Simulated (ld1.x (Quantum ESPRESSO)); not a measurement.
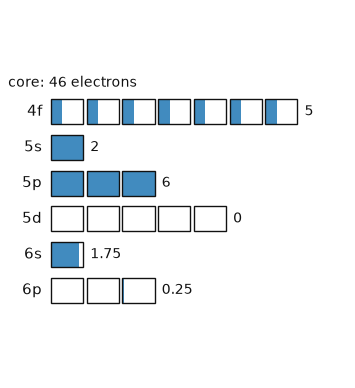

The valence shells of the reference configuration: a box for each of the 2l + 1 orbitals, shaded by the share of the shell that is filled, with the electron count at the right.

Pseudopotential generation for Pm (part 1 of 2)

System: promethium (Pm, Z = 61), core [Kr] 4d10, reference valence 4f5 5s2 5p6 5d0 6s1.75 6p0.25, valence charge 15.
Method: PAW potential, PBE, scalar-relativistic, made with ld1.x (Quantum ESPRESSO) 7.5.

**Input**
```
 &input
   title='Pm', zed=61., rel=1, dft='PBE', iswitch=3,
   config='[Xe] 4f5 5d0 6s1.75 6p0.25',
   nld=4, rlderiv=3.75, eminld=-5.0, emaxld=5.0, deld=0.02
 /
 &inputp
   pseudotype=3, lpaw=.true., tm=.true., lloc=-2, rcloc=2.80,
   nlcc=.true., new_core_ps=.true.,
   which_augfun='PSQ', rmatch_augfun_nc=.true.,
   file_pseudopw='Pm.UPF', file_wfcaegen='ae.wfc', file_wfcncgen='nc.wfc', file_beta='beta', file_chi='chi', file_wfcusgen='us.wfc'
 /
8
5S  1  0   2.00   0.00  1.85  2.05  0.0
6S  2  0   1.75   0.00  1.85  2.05  0.0
5P  2  1   6.00   0.00  2.20  2.75  0.0
6P  3  1   0.25   0.00  2.20  2.75  0.0
5D  3  2   0.00   0.00  2.50  3.45  0.0
5D  3  2   0.00   4.15  2.50  3.45  0.0
4F  4  3   5.00   0.00  1.25  1.78  0.0
4F  4  3   0.00   0.75  1.25  1.78  0.0
 &test
   configts(1)='4f5 5s2 5p6 5d0 6s1.75 6p0.25'
 /
```

**Input of the test run**
```
 &input
   title='Pm', zed=61., rel=1, dft='PBE', iswitch=2,
   config='[Xe] 4f5 5d0 6s1.75 6p0.25'
 /
 &test
   file_pseudo='Pm.UPF', nconf=8,
   configts(1)='4f5 5s2 5p6 5d0 6s1.75 6p0.25',
   configts(2)='4f5 5s2 5p6 5d0 6s2 6p0',
   configts(3)='4f5 5s2 5p6 5d0 6s1 6p0',
   configts(4)='4f5 5s2 5p6 5d0 6s0 6p0',
   configts(5)='4f5 5s2 5p6 5d0.5 6s1.5 6p0',
   configts(6)='4f5 5s2 5p5 5d0 6s2 6p0',
   configts(7)='4f5 5s2 5p6 5d0 6s0 6p1',
   configts(8)='4f4 5s2 5p6 5d0 6s0 6p0'
 /
```

Launched with:
```bash
ld1.x < Pm.in > Pm.out
```

**Output**
```
     Program LD1 v.7.5
     --------------------------- All-electron run ----------------------------

     Pm
     scalar relativistic calculation

     atomic number is 61.00
     dft =PBE   lsd =0 sic =0 latt =0  beta=0.20 tr2=1.0E-14
     Exchange-correlation= PBE
                           (   1   4   3   4   0   0   0)
     mesh =1259 r(mesh) = 100.89962 a.u. xmin = -7.00 dx = 0.01250
     1 Ry =  13.60569312 eV, c = 137.03599908

     n l     nl                  e(Ry)          e(Ha)          e(eV)
     1 0     1S 1( 2.00)     -3309.2641     -1654.6320    -45024.8317
     2 0     2S 1( 2.00)      -538.0611      -269.0306     -7320.6943
     2 1     2P 1( 6.00)      -480.4787      -240.2393     -6537.2453
     3 0     3S 1( 2.00)      -117.3510       -58.6755     -1596.6412
     3 1     3P 1( 6.00)       -99.2731       -49.6365     -1350.6791
     4 0     4S 1( 2.00)       -23.3511       -11.6756      -317.7079
     4 1     4P 1( 6.00)       -17.4200        -8.7100      -237.0117
     3 2     3D 1(10.00)       -74.5076       -37.2538     -1013.7271
     5 0     5S 1( 2.00)        -3.1018        -1.5509       -42.2023
     5 1     5P 1( 6.00)        -1.6904        -0.8452       -22.9986
     4 2     4D 1(10.00)        -9.0457        -4.5229      -123.0736
     4 3     4F 1( 5.00)        -0.1816        -0.0908        -2.4703
     5 2     5D 1( 0.00)        -0.1506        -0.0753        -2.0488
     6 0     6S 1( 1.75)        -0.2739        -0.1369        -3.7265
     6 1     6P 1( 0.25)        -0.1010        -0.0505        -1.3736

     final scf error:  6.5E-15 reached in  28 iterations

     Etot =  -20041.096376 Ry,  -10020.548188 Ha, -272673.007134 eV

     Ekin =   21377.277360 Ry,   10688.638680 Ha,  290852.675571 eV
     Encl =  -48730.048094 Ry,  -24365.024047 Ha, -663006.080234 eV
     Eh   =    7768.909446 Ry,    3884.454723 Ha,  105701.397819 eV
     Exc  =    -457.235088 Ry,    -228.617544 Ha,   -6221.000290 eV

     normalization and overlap integrals

     s(1S/1S) =  1.000000  <r> =   0.0232  <r2> =    0.0007  r(max) =   0.0148
     s(2S/2S) =  1.000000  <r> =   0.0990  <r2> =    0.0116  r(max) =   0.0843
     s(2P/2P) =  1.000000  <r> =   0.0871  <r2> =    0.0093  r(max) =   0.0673
     s(3S/3S) =  1.000000  <r> =   0.2605  <r2> =    0.0775  r(max) =   0.2379
     s(3P/3P) =  1.000000  <r> =   0.2588  <r2> =    0.0776  r(max) =   0.2350
     s(4S/4S) =  1.000000  <r> =   0.5929  <r2> =    0.3966  r(max) =   0.5497
     s(4P/4P) =  1.000000  <r> =   0.6278  <r2> =    0.4481  r(max) =   0.5779
     s(3D/3D) =  1.000000  <r> =   0.2362  <r2> =    0.0657  r(max) =   0.1924
     s(5S/5S) =  1.000000  <r> =   1.4404  <r2> =    2.3347  r(max) =   1.2861
     s(5P/5P) =  1.000000  <r> =   1.6929  <r2> =    3.2604  r(max) =   1.4574
     s(4D/4D) =  1.000000  <r> =   0.6883  <r2> =    0.5498  r(max) =   0.6000
     s(4F/4F) =  1.000000  <r> =   1.0662  <r2> =    1.6162  r(max) =   0.6387
     s(5D/5D) =  1.000000  <r> =   3.2732  <r2> =   13.4017  r(max) =   2.2015
     s(6S/6S) =  1.000000  <r> =   4.3538  <r2> =   21.5279  r(max) =   3.7215
     s(6P/6P) =  1.000000  <r> =   6.0594  <r2> =   42.2279  r(max) =   4.9611

     ------------------------ End of All-electron run ------------------------

     --------------------- Generating PAW atomic setup --------------------

      Generating local potential from pseudized AE potential:
      Matching radius rcloc =   2.8000
      Enforcing V''(0)=0 (lloc=-2)

      Local pseudo, rcloc= 2.827 Estimated cut-off energy=     4.03 Ry

      Computing core charge for nlcc:

       r > 0.94 : true rho core
      Core charge pseudized with two Bessel functions
      Integrated core pseudo-charge :  24.57
      Wfc-us  5S rcutus= 2.042  Estimated cut-off energy=    12.78 Ry
      Wfc-us  6S rcutus= 2.042  Estimated cut-off energy=    24.46 Ry
      Wfc-us  5P rcutus= 2.757  Estimated cut-off energy=    11.29 Ry
      Wfc-us  6P rcutus= 2.757  Estimated cut-off energy=    20.96 Ry
      Wfc-us  5D rcutus= 3.453  Estimated cut-off energy=     9.59 Ry
      Wfc-us  5D rcutus= 3.453  Estimated cut-off energy=    14.02 Ry
      Wfc-us  4F rcutus= 1.758  Estimated cut-off energy=    51.48 Ry
      Wfc-us  4F rcutus= 1.758  Estimated cut-off energy=    83.75 Ry

     Required augmentation: PSQ   radius:    3.450000

     Q pseudized with Bessel functions
     Expected ecutrho=     351.2388 due to l1=  3   l2=  3

     Estimated PAW energy = -568.843595 Ryd

     The PAW screened D coefficients
    -1.15726    -0.23767     0.00000     0.00000     0.00000     0.00000
     0.00000     0.00000
    -0.23767    -0.10385     0.00000     0.00000     0.00000     0.00000
     0.00000     0.00000
     0.00000     0.00000    -1.47221    -0.30931     0.00000     0.00000
     0.00000     0.00000
     0.00000     0.00000    -0.30931    -0.31732     0.00000     0.00000
     0.00000     0.00000
     0.00000     0.00000     0.00000     0.00000    -0.21606     0.08012
     0.00000     0.00000
     0.00000     0.00000     0.00000     0.00000     0.08012     0.56387
     0.00000     0.00000
     0.00000     0.00000     0.00000     0.00000     0.00000     0.00000
    -2.45817    -1.79865
     0.00000     0.00000     0.00000     0.00000     0.00000     0.00000
    -1.79865    -2.49546

     The PAW descreened D coefficients (US)
    -3.16588    -0.92393     0.00000     0.00000     0.00000     0.00000
     0.00000     0.00000
    -0.92393    -0.32998     0.00000     0.00000     0.00000     0.00000
     0.00000     0.00000
     0.00000     0.00000    -1.06753    -0.60099     0.00000     0.00000
     0.00000     0.00000
     0.00000     0.00000    -0.60099    -0.81022     0.00000     0.00000
     0.00000     0.00000
     0.00000     0.00000     0.00000     0.00000     0.01472     0.52771
     0.00000     0.00000
     0.00000     0.00000     0.00000     0.00000     0.52771     1.17645
     0.00000     0.00000
     0.00000     0.00000     0.00000     0.00000     0.00000     0.00000
    -1.02381    -1.12837
     0.00000     0.00000     0.00000     0.00000     0.00000     0.00000
    -1.12837    -2.26211

     ------------------- End of pseudopotential generation -------------------

     --------------------------- All-electron run ----------------------------

     Pm
     scalar relativistic calculation

     atomic number is 61.00
     dft = SLA  PW   PBX  PBC   lsd =0 sic =0 latt =0  beta=0.20 tr2=1.0E-14
     Exchange-correlation=  SLA  PW   PBX  PBC
                           (   1   4   3   4   0   0   0)
     mesh =1259 r(mesh) = 100.89962 a.u. xmin = -7.00 dx = 0.01250
     1 Ry =  13.60569312 eV, c = 137.03599908

     n l     nl                  e(Ry)          e(Ha)          e(eV)
     1 0     1S 1( 2.00)     -3309.2641     -1654.6320    -45024.8317
     2 0     2S 1( 2.00)      -538.0611      -269.0306     -7320.6943
     2 1     2P 1( 6.00)      -480.4787      -240.2393     -6537.2453
     3 0     3S 1( 2.00)      -117.3510       -58.6755     -1596.6412
     3 1     3P 1( 6.00)       -99.2731       -49.6365     -1350.6791
     4 0     4S 1( 2.00)       -23.3511       -11.6756      -317.7079
     4 1     4P 1( 6.00)       -17.4200        -8.7100      -237.0117
     3 2     3D 1(10.00)       -74.5076       -37.2538     -1013.7271
     5 0     5S 1( 2.00)        -3.1018        -1.5509       -42.2023
     5 1     5P 1( 6.00)        -1.6904        -0.8452       -22.9986
     4 2     4D 1(10.00)        -9.0457        -4.5229      -123.0736
     4 3     4F 1( 5.00)        -0.1816        -0.0908        -2.4703
     5 2     5D 1( 0.00)        -0.1506        -0.0753        -2.0488
     6 0     6S 1( 1.75)        -0.2739        -0.1369        -3.7265
     6 1     6P 1( 0.25)        -0.1010        -0.0505        -1.3736

     final scf error:  6.5E-15 reached in  28 iterations

     Etot =  -20041.096376 Ry,  -10020.548188 Ha, -272673.007134 eV

     Ekin =   21377.277360 Ry,   10688.638680 Ha,  290852.675571 eV
     Encl =  -48730.048094 Ry,  -24365.024047 Ha, -663006.080234 eV
     Eh   =    7768.909446 Ry,    3884.454723 Ha,  105701.397819 eV
     Exc  =    -457.235088 Ry,    -228.617544 Ha,   -6221.000290 eV

     normalization and overlap integrals

     s(1S/1S) =  1.000000  <r> =   0.0232  <r2> =    0.0007  r(max) =   0.0148
     s(2S/2S) =  1.000000  <r> =   0.0990  <r2> =    0.0116  r(max) =   0.0843
     s(2P/2P) =  1.000000  <r> =   0.0871  <r2> =    0.0093  r(max) =   0.0673
     s(3S/3S) =  1.000000  <r> =   0.2605  <r2> =    0.0775  r(max) =   0.2379
     s(3P/3P) =  1.000000  <r> =   0.2588  <r2> =    0.0776  r(max) =   0.2350
     s(4S/4S) =  1.000000  <r> =   0.5929  <r2> =    0.3966  r(max) =   0.5497
     s(4P/4P) =  1.000000  <r> =   0.6278  <r2> =    0.4481  r(max) =   0.5779
     s(3D/3D) =  1.000000  <r> =   0.2362  <r2> =    0.0657  r(max) =   0.1924
     s(5S/5S) =  1.000000  <r> =   1.4404  <r2> =    2.3347  r(max) =   1.2861
     s(5P/5P) =  1.000000  <r> =   1.6929  <r2> =    3.2604  r(max) =   1.4574
     s(4D/4D) =  1.000000  <r> =   0.6883  <r2> =    0.5498  r(max) =   0.6000
     s(4F/4F) =  1.000000  <r> =   1.0662  <r2> =    1.6162  r(max) =   0.6387
     s(5D/5D) =  1.000000  <r> =   3.2732  <r2> =   13.4017  r(max) =   2.2015
     s(6S/6S) =  1.000000  <r> =   4.3538  <r2> =   21.5279  r(max) =   3.7215
     s(6P/6P) =  1.000000  <r> =   6.0594  <r2> =   42.2279  r(max) =   4.9611

     ------------------------ End of All-electron run ------------------------

     Computing logarithmic derivative in   3.74490
     Computing logarithmic derivative in   3.74490
     Computing the partial wave expansion
     R is outside the sphere for l=    0 j= 0.00
     R is outside the sphere for l=    0 j= 0.00
     R is outside the sphere for l=    1 j= 0.00
     R is outside the sphere for l=    1 j= 0.00
     R is outside the sphere for l=    2 j= 0.00
     R is outside the sphere for l=    2 j= 0.00
     R is outside the sphere for l=    3 j= 0.00
     R is outside the sphere for l=    3 j= 0.00

     ---------------------- Testing the pseudopotential ----------------------

     Pm
     scalar relativistic calculation

     atomic number is 61.00   valence charge is 15.00
     dft = SLA  PW   PBX  PBC   lsd =0 sic =0 latt =0  beta=0.20 tr2=1.0E-14
     mesh =1259 r(mesh) = 100.89962 xmin = -7.00 dx = 0.01250

     n l     nl             e AE (Ry)        e PS (Ry)    De AE-PS (Ry)
     4 3     4F   1( 5.00)       -0.18156       -0.18162        0.00006
     1 0     5S   1( 2.00)       -3.10181       -3.10186        0.00005
     2 1     5P   1( 6.00)       -1.69037       -1.69042        0.00005
     3 2     5D   1( 0.00)       -0.15058       -0.15061        0.00003
     2 0     6S   1( 1.75)       -0.27389       -0.27391        0.00002
     3 1     6P   1( 0.25)       -0.10096       -0.10097        0.00002

     eps = 8.2E-15  iter =  6

     Etot =  -20041.096376 Ry,  -10020.548188 Ha, -272673.007134 eV
     Etotps =  -568.843599 Ry,    -284.421799 Ha,   -7739.511438 eV

     Ekin =     265.827145 Ry,     132.913573 Ha,    3616.762560 eV
     Encl =    -500.589893 Ry,    -250.294946 Ha,   -6810.872462 eV
     Ehrt =     123.154158 Ry,      61.577079 Ha,    1675.597677 eV
     Ecxc =    -457.235009 Ry,    -228.617504 Ha,   -6220.999214 eV
     (Ecc =     -80.949935 Ry,     -40.474968 Ha,   -1101.379975 eV)

     ---------------------- End of pseudopotential test ----------------------
```

**Output of the test run (extracts)**
```
     ---------------------- Testing the pseudopotential ----------------------

     Pm
     scalar relativistic calculation

     atomic number is 61.00   valence charge is 15.00
     dft =SLA  PW   PBX  PBC   lsd =0 sic =0 latt =0  beta=0.20 tr2=1.0E-14
     mesh =1259 r(mesh) = 100.89962 xmin = -7.00 dx = 0.01250

     n l     nl             e AE (Ry)        e PS (Ry)    De AE-PS (Ry)
     4 3     4F   1( 5.00)       -0.18156       -0.18162        0.00006
     1 0     5S   1( 2.00)       -3.10181       -3.10186        0.00005
     2 1     5P   1( 6.00)       -1.69037       -1.69042        0.00005
     3 2     5D   1( 0.00)       -0.15058       -0.15061        0.00003
     2 0     6S   1( 1.75)       -0.27389       -0.27391        0.00002
     3 1     6P   1( 0.25)       -0.10096       -0.10097        0.00002

     eps = 8.2E-15  iter =  6

     Etot =  -20041.096376 Ry,  -10020.548188 Ha, -272673.007134 eV
     Etotps =  -568.843599 Ry,    -284.421799 Ha,   -7739.511438 eV

     Ekin =     265.827145 Ry,     132.913573 Ha,    3616.762560 eV
     Encl =    -500.589893 Ry,    -250.294946 Ha,   -6810.872462 eV
     Ehrt =     123.154158 Ry,      61.577079 Ha,    1675.597677 eV
     Ecxc =    -457.235009 Ry,    -228.617504 Ha,   -6220.999214 eV
     (Ecc =     -80.949935 Ry,     -40.474968 Ha,   -1101.379975 eV)

     ---------------------- End of pseudopotential test ----------------------

     ---------------------- Testing the pseudopotential ----------------------

     Pm
     scalar relativistic calculation

     atomic number is 61.00   valence charge is 15.00
     dft =SLA  PW   PBX  PBC   lsd =0 sic =0 latt =0  beta=0.20 tr2=1.0E-14
     mesh =1259 r(mesh) = 100.89962 xmin = -7.00 dx = 0.01250

     n l     nl             e AE (Ry)        e PS (Ry)    De AE-PS (Ry)
     4 3     4F   1( 5.00)       -0.15819       -0.15852        0.00033
     1 0     5S   1( 2.00)       -3.07751       -3.07749       -0.00002
     2 1     5P   1( 6.00)       -1.66629       -1.66625       -0.00004
     3 2     5D   1( 0.00)       -0.13249       -0.13247       -0.00002
     2 0     6S   1( 2.00)       -0.26032       -0.26034        0.00002
     3 1     6P   1( 0.00)       -0.08965       -0.08964       -0.00001

     eps = 1.0E-14  iter = 12

     Etot =  -20041.139296 Ry,  -10020.569648 Ha, -272673.591103 eV
     Etotps =  -568.886544 Ry,    -284.443272 Ha,   -7740.095737 eV
     dEtot_ae =      -0.042921 Ry
     dEtot_ps =      -0.042945 Ry,   Delta E=       0.000024 Ry

     Ekin =     265.829458 Ry,     132.914729 Ha,    3616.794026 eV
     Encl =    -500.961409 Ry,    -250.480705 Ha,   -6815.927203 eV
     Ehrt =     123.497445 Ry,      61.748723 Ha,    1680.268340 eV
     Ecxc =    -457.252037 Ry,    -228.626019 Ha,   -6221.230900 eV
     (Ecc =     -80.949935 Ry,     -40.474968 Ha,   -1101.379975 eV)

     ---------------------- End of pseudopotential test ----------------------

     ---------------------- Testing the pseudopotential ----------------------

     Pm
     scalar relativistic calculation

     atomic number is 61.00   valence charge is 15.00
     dft =SLA  PW   PBX  PBC   lsd =0 sic =0 latt =0  beta=0.20 tr2=1.0E-14
     mesh =1259 r(mesh) = 100.89962 xmin = -7.00 dx = 0.01250

     n l     nl             e AE (Ry)        e PS (Ry)    De AE-PS (Ry)
     4 3     4F   1( 5.00)       -0.59916       -0.59877       -0.00039
     1 0     5S   1( 2.00)       -3.52342       -3.52340       -0.00003
     2 1     5P   1( 6.00)       -2.11112       -2.11111       -0.00001
     3 2     5D   1( 0.00)       -0.53395       -0.53383       -0.00013
     2 0     6S   1( 1.00)       -0.61079       -0.61080        0.00001
     3 1     6P   1( 0.00)       -0.38764       -0.38753       -0.00011

     eps = 1.7E-15  iter =  9

     Etot =  -20040.707645 Ry,  -10020.353822 Ha, -272667.718180 eV
     Etotps =  -568.454706 Ry,    -284.227353 Ha,   -7734.220281 eV
     dEtot_ae =       0.388731 Ry
     dEtot_ps =       0.388893 Ry,   Delta E=      -0.000162 Ry

     Ekin =     265.574969 Ry,     132.787484 Ha,    3613.331527 eV
     Encl =    -494.163543 Ry,    -247.081772 Ha,   -6723.437519 eV
     Ehrt =     117.125133 Ry,      58.562567 Ha,    1593.568620 eV
     Ecxc =    -456.991265 Ry,    -228.495632 Ha,   -6217.682909 eV
     (Ecc =     -80.949935 Ry,     -40.474968 Ha,   -1101.379975 eV)

     ---------------------- End of pseudopotential test ----------------------

     ---------------------- Testing the pseudopotential ----------------------

     Pm
     scalar relativistic calculation

     atomic number is 61.00   valence charge is 15.00
     dft =SLA  PW   PBX  PBC   lsd =0 sic =0 latt =0  beta=0.20 tr2=1.0E-14
     mesh =1259 r(mesh) = 100.89962 xmin = -7.00 dx = 0.01250

     n l     nl             e AE (Ry)        e PS (Ry)    De AE-PS (Ry)
     4 3     4F   1( 5.00)       -1.11651       -1.11526       -0.00125
     1 0     5S   1( 2.00)       -4.04600       -4.04599       -0.00001
     2 1     5P   1( 6.00)       -2.62929       -2.62934        0.00005
     3 2     5D   1( 0.00)       -0.99993       -0.99912       -0.00081
     2 0     6S   1( 0.00)       -0.99884       -0.99894        0.00009
     3 1     6P   1( 0.00)       -0.71435       -0.71408       -0.00027

     eps = 5.2E-15  iter = 10

     Etot =  -20039.903542 Ry,  -10019.951771 Ha, -272656.777802 eV
     Etotps =  -567.650305 Ry,    -283.825153 Ha,   -7723.275856 eV
     dEtot_ae =       1.192834 Ry
     dEtot_ps =       1.193293 Ry,   Delta E=      -0.000459 Ry

     Ekin =     264.964748 Ry,     132.482374 Ha,    3605.029047 eV
     Encl =    -486.008446 Ry,    -243.004223 Ha,   -6612.481777 eV
     Ehrt =     110.111624 Ry,      55.055812 Ha,    1498.144971 eV
     Ecxc =    -456.718231 Ry,    -228.359116 Ha,   -6213.968098 eV
     (Ecc =     -80.949935 Ry,     -40.474968 Ha,   -1101.379975 eV)

     ---------------------- End of pseudopotential test ----------------------

     ---------------------- Testing the pseudopotential ----------------------

     Pm
     scalar relativistic calculation

     atomic number is 61.00   valence charge is 15.00
     dft =SLA  PW   PBX  PBC   lsd =0 sic =0 latt =0  beta=0.20 tr2=1.0E-14
     mesh =1259 r(mesh) = 100.89962 xmin = -7.00 dx = 0.01250

     n l     nl             e AE (Ry)        e PS (Ry)    De AE-PS (Ry)
     4 3     4F   1( 5.00)       -0.11469       -0.11539        0.00070
     1 0     5S   1( 2.00)       -3.03023       -3.03003       -0.00020
     2 1     5P   1( 6.00)       -1.62216       -1.62194       -0.00022
     3 2     5D   1( 0.50)       -0.10721       -0.10709       -0.00012
     2 0     6S   1( 1.50)       -0.24412       -0.24410       -0.00002
     3 1     6P   1( 0.00)       -0.08184       -0.08191        0.00007

     eps = 7.7E-15  iter = 11

     Etot =  -20041.073058 Ry,  -10020.536529 Ha, -272672.689877 eV
     Etotps =  -568.820209 Ry,    -284.410104 Ha,   -7739.193201 eV
     dEtot_ae =       0.023318 Ry
     dEtot_ps =       0.023390 Ry,   Delta E=      -0.000072 Ry

     Ekin =     265.513709 Ry,     132.756854 Ha,    3612.498042 eV
     Encl =    -501.171404 Ry,    -250.585702 Ha,   -6818.784324 eV
     Ehrt =     124.132596 Ry,      62.066298 Ha,    1688.910005 eV
     Ecxc =    -457.295109 Ry,    -228.647555 Ha,   -6221.816924 eV
     (Ecc =     -80.949935 Ry,     -40.474968 Ha,   -1101.379975 eV)

     ---------------------- End of pseudopotential test ----------------------
```

(Continued in part 2.) Outcome of the run: generated.

Timing: the calculation behind this took 2.2 s on one thread (processor not recorded).
